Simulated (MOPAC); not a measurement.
# SiH2SCl2 (SMILES S[SiH](Cl)Cl) at AM1

Aim: the adiabatic ionisation energy of SiH2SCl2 at AM1, from 2 runs. 

The calculation is run with MOPAC 23.2.5.

1 further run of the same task is left out (it didn't finish).

## (1) The molecule

SiH2SCl2 has 6 atoms, charge 0, and is taken as a singlet. SMILES: `S[SiH](Cl)Cl`. All atoms were displaced at random from a relaxed shape. The run starts from this shape.

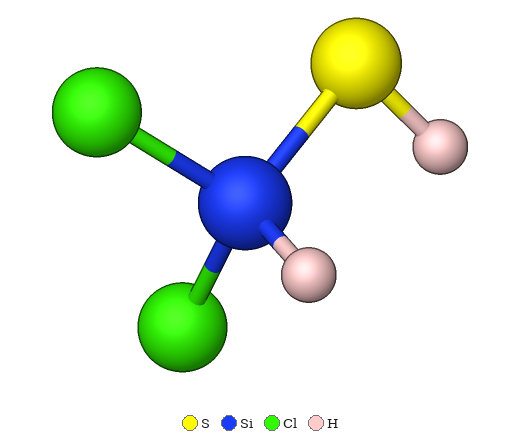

Viewed from a chosen angle; sulfur yellow, silicon blue, chlorine green, hydrogen pink.

## (2) A geometry optimisation at AM1

Contents of input.mop:

```
AM1 GNORM=0.02 CYCLES=300 BONDS PRECISE DISP THREADS=1 AUX(PRECISION=6)
Cl2H2SSi, AM1
S[SiH](Cl)Cl
S     -1.473041 1     0.734471 1    -0.450062 1
Si     0.299805 1    -0.118786 1     0.294011 1
Cl    -0.085012 1    -0.565477 1     2.255527 1
Cl     0.813930 1    -1.820581 1    -0.699323 1
H     -0.951633 1     0.891174 1    -1.693885 1
H      1.469889 1     0.792314 1     0.243146 1
```

Run with:

```bash
$ mopac input.mop
```

input.out:

```text
MOPAC v23.2.5
AM1 CALCULATION RESULTS
[...]
 *  GNORM      - EXIT WHEN GRADIENT NORM DROPS BELOW 0.020
[...]
           Empirical Formula: H2 S Si Cl2  =     6 atoms
      MOLECULAR POINT GROUP   :   C1
[...]
 CYCLE:     1 TIME:   0.000 TIME LEFT:  2.00D  GRAD.:    71.493 HEAT: -77.64248
[...]
 CYCLE:    48 TIME:   0.008 TIME LEFT:  2.00D  GRAD.:     0.015 HEAT: -84.34791
[...]
     SCF FIELD WAS ACHIEVED
[...]
                              SUM =        -84.34791 KCAL/MOL = FINAL HEAT OF FORMATION
          TOTAL ENERGY            =      -1056.19390 EV
          ELECTRONIC ENERGY       =      -2308.18344 EV
          CORE-CORE REPULSION     =       1251.98954 EV
          COSMO AREA              =        136.87 SQUARE ANGSTROMS
          COSMO VOLUME            =        130.43 CUBIC ANGSTROMS
          GRADIENT NORM           =          0.01536          =       0.00627 PER ATOM
          IONIZATION POTENTIAL    =         10.147522 EV
          HOMO LUMO ENERGIES (EV) =        -10.148 -2.040
          NO. OF FILLED LEVELS    =         13
          MOLECULAR WEIGHT        =        133.0673         POINT GROUP:  Cs
[...]
                             CARTESIAN COORDINATES
   1    S       -1.567942449     0.694365776    -0.659952870
   2   Si        0.319254498    -0.178935122     0.303714814
   3   Cl       -0.008884985    -0.543827812     2.285089569
   4   Cl        0.843375743    -1.917547504    -0.628583762
   5    H       -1.043133003     1.848816140    -1.050217720
   6    H        1.367818970     0.825071827     0.137146415
           Empirical Formula: H2 S Si Cl2  =     6 atoms
      MOLECULAR POINT GROUP   :   Cs
[...]
              NET ATOMIC CHARGES AND DIPOLE CONTRIBUTIONS
  ATOM NO.   TYPE          CHARGE      No. of ELECS.   s-Pop       p-Pop
    1          S          -0.335568        6.3356     1.92508     4.41049
    2         Si           0.934024        3.0660     0.84497     2.22100
    3         Cl          -0.258224        7.2582     1.97972     5.27850
    4         Cl          -0.258205        7.2582     1.97972     5.27848
    5          H           0.094506        0.9055     0.90549
    6          H          -0.176533        1.1765     1.17653
 DIPOLE           X         Y         Z       TOTAL
 POINT-CHG.     1.291     1.270    -0.221     1.825
 HYBRID         0.677     0.667    -0.116     0.957
 SUM            1.968     1.937    -0.337     2.782
[...]
 * JOB ENDED NORMALLY *
[...]
```

It took 0.12 s on 1 thread of Arm Neoverse V2, shared host.

Steps, from the record of the run:

```csv
step,energy from the first frame kept (eV),largest force (eV/Å)
0,0.0000,2.2581
2,-0.2160,0.7367
4,-0.2440,0.2167
6,-0.2540,0.1552
8,-0.2598,0.0644
10,-0.2639,0.1344
12,-0.2653,0.0788
14,-0.2663,0.0734
16,-0.2675,0.0565
18,-0.2696,0.0765
20,-0.2710,0.1572
22,-0.2724,0.0649
24,-0.2772,0.0976
26,-0.2809,0.0796
28,-0.2848,0.1265
30,-0.2862,0.0869
32,-0.2881,0.0285
34,-0.2883,0.0377
36,-0.2886,0.0583
38,-0.2898,0.1031
40,-0.2904,0.0312
42,-0.2906,0.0440
44,-0.2907,0.0108
46,-0.2908,0.0021
47,-0.2908,0.0005
```

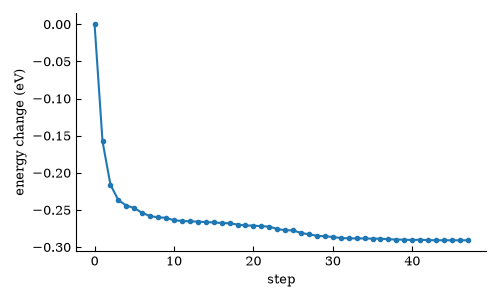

Energy along the run.

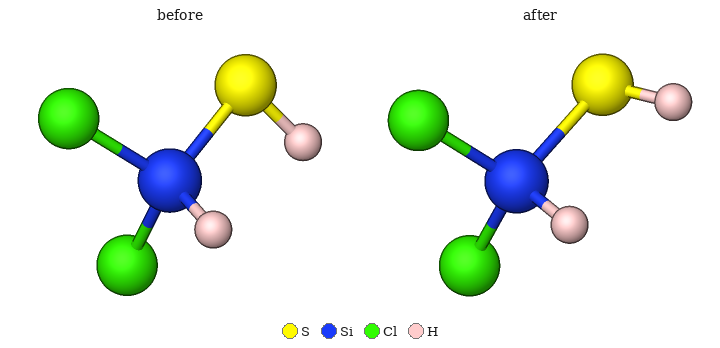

Before and after, at one scale.

After the run. Bond lengths: S1–Si2 2.292 Å, Si2–Cl3 2.041 Å, Si2–Cl4 2.041 Å, S1–H5 1.327 Å, Si2–H6 1.461 Å. Angles: S1–Si2–Cl3 110.1°, S1–Si2–Cl4 110.1°, Cl3–Si2–Cl4 109.4°, S1–Si2–H6 106.3°, Cl3–Si2–H6 110.4°, Cl4–Si2–H6 110.4°, Si2–S1–H5 97.4°.

## (3) The doublet cation: a geometry optimisation at AM1

Contents of mol.mop:

```
AM1 DISP DOUBLET GNORM=0.05 CHARGE=1 CYCLES=300 THREADS=1 AUX(PRECISION=6)
optimise of Cl2H2SSi

S -1.567942 1 0.694366 1 -0.659953 1
Si 0.319254 1 -0.178935 1 0.303715 1
Cl -0.008885 1 -0.543828 1 2.285090 1
Cl 0.843376 1 -1.917548 1 -0.628584 1
H -1.043133 1 1.848816 1 -1.050218 1
H 1.367819 1 0.825072 1 0.137146 1
```

Run with:

```bash
$ mopac mol.mop
```

mol.out:

```text
MOPAC v23.2.5
AM1 CALCULATION RESULTS
[...]
 *  GNORM      - EXIT WHEN GRADIENT NORM DROPS BELOW 0.050
[...]
           Empirical Formula: H2 S Si Cl2  =     6 atoms
      MOLECULAR POINT GROUP   :   Cs
[...]
 CYCLE:     1 TIME:   0.016 TIME LEFT:  2.00D  GRAD.:    77.416 HEAT:  139.3003
[...]
 CYCLE:   139 TIME:   0.000 TIME LEFT:  2.00D  GRAD.:     0.129 HEAT:  131.6679
[...]
     SCF FIELD WAS ACHIEVED
[...]
                              SUM =        131.66791 KCAL/MOL = FINAL HEAT OF FORMATION
          TOTAL ENERGY            =      -1046.82657 EV
          ELECTRONIC ENERGY       =      -2293.92856 EV
          CORE-CORE REPULSION     =       1247.10199 EV
          COSMO AREA              =        137.16 SQUARE ANGSTROMS
          COSMO VOLUME            =        131.14 CUBIC ANGSTROMS
          GRADIENT NORM           =          0.12880          =       0.05258 PER ATOM
          IONIZATION POTENTIAL    =         15.666385 EV
          ALPHA SOMO LUMO (EV)    =        -16.702 -7.815
          BETA  SOMO LUMO (EV)    =        -15.666 -8.538
          NO. OF ALPHA ELECTRONS  =         13
          NO. OF BETA  ELECTRONS  =         12
          MOLECULAR WEIGHT        =        133.0673         POINT GROUP:  C1
[...]
                             CARTESIAN COORDINATES
   1    S       -1.492453231     0.953938783    -0.548937336
   2   Si        0.423405445    -0.260625159     0.413096790
   3   Cl       -0.080746535    -0.607615140     2.299467590
   4   Cl        0.859490185    -1.840457113    -0.712190130
   5    H       -1.483814440     0.588918461    -1.837656664
   6    H        1.163558671     0.973290923     0.131645436
           Empirical Formula: H2 S Si Cl2  =     6 atoms
      MOLECULAR POINT GROUP   :   C1
[...]
              NET ATOMIC CHARGES AND DIPOLE CONTRIBUTIONS
  ATOM NO.   TYPE          CHARGE      No. of ELECS.   s-Pop       p-Pop
    1          S           0.348328        5.6517     1.93006     3.72161
    2         Si           0.886008        3.1140     0.88197     2.23203
    3         Cl          -0.100450        7.1005     1.97925     5.12120
    4         Cl          -0.122410        7.1224     1.97940     5.14301
    5          H           0.091671        0.9083     0.90833
    6          H          -0.103147        1.1031     1.10315
 DIPOLE           X         Y         Z       TOTAL
 POINT-CHG.    -2.078     3.876    -2.478     5.048
 HYBRID         0.138    -0.551    -0.885     1.051
 SUM           -1.941     3.325    -3.363     5.112
[...]
                    (S**2)  =    0.848030
[...]
 * JOB ENDED NORMALLY *
[...]
```

Run time: 0.36 s. Hardware: 1 thread of Arm Neoverse V2, shared host.

The path in brief:

```csv
step,energy from the first frame kept (eV),largest force (eV/Å)
0,0.0000,2.7907
6,-0.2792,0.2740
12,-0.2879,0.0461
18,-0.2893,0.0196
24,-0.2897,0.0050
30,-0.2898,0.0103
36,-0.2907,0.0128
42,-0.2973,0.1336
48,-0.3047,0.1606
54,-0.3135,0.0814
60,-0.3141,0.0369
66,-0.3194,0.0634
72,-0.3203,0.0327
78,-0.3209,0.0309
84,-0.3269,0.0394
90,-0.3290,0.0277
96,-0.3293,0.0162
102,-0.3293,0.0166
108,-0.3303,0.0792
114,-0.3310,0.0068
120,-0.3310,0.0050
126,-0.3309,0.0075
132,-0.3310,0.0033
138,-0.3310,0.0037
```

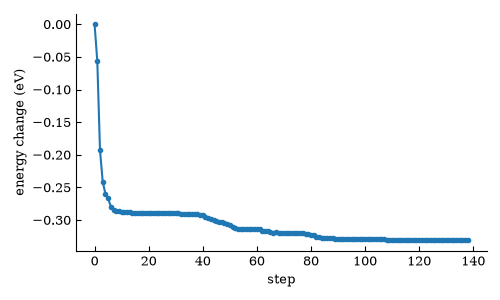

Energy along the run.

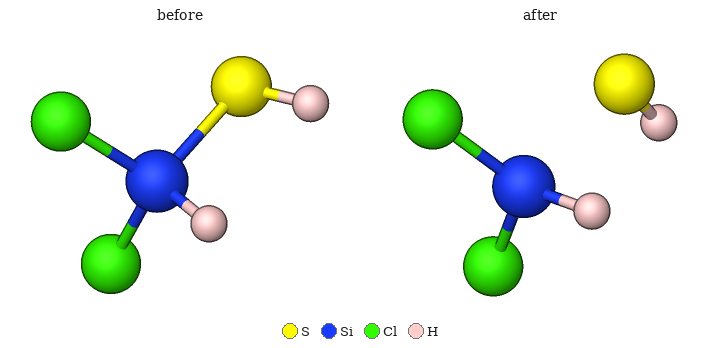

Before and after, at one scale.

After the run. Bond lengths: S1–Si2 2.464 Å, Si2–Cl3 1.983 Å, Si2–Cl4 1.988 Å, S1–H5 1.339 Å, Si2–H6 1.466 Å. Angles: S1–Si2–Cl3 105.1°, S1–Si2–Cl4 110.0°, Cl3–Si2–Cl4 117.1°, S1–Si2–H6 84.4°, Cl3–Si2–H6 117.3°, Cl4–Si2–H6 116.7°, Si2–S1–H5 103.7°.

## (4) Summary of results

Level: AM1.

| quantity | value |
| --- | --- |
| run 1, AM1: total energy at the end | -38.81441 Eh |
| run 1, AM1: dipole moment | 2.78 D |
| run 1, AM1: HOMO energy | -10.15 eV |
| run 1, AM1: LUMO energy | -2.04 eV |
| run 1, AM1: HOMO–LUMO gap | 8.11 eV |
| run 1, AM1: heat of formation | -84.3 kcal/mol |
| doublet cation: total energy at the end | -38.47017 Eh |
| doublet cation: HOMO energy (over α and β) | -15.67 eV |
| doublet cation: LUMO energy (over α and β) | -8.54 eV |
| doublet cation: heat of formation | 131.7 kcal/mol |
| doublet cation: ⟨S²⟩ | 0.848 |
| adiabatic ionisation energy (to the doublet cation, no zero-point term) | 9.367 eV |

The adiabatic ionisation energy (to the doublet cation, no zero-point term) is 9.37 eV (216 kcal/mol). The optimisation (run 1, AM1) took 47 steps and changed the energy by -0.291 eV. The optimisation (doublet cation) took 138 steps and changed the energy by -0.331 eV.
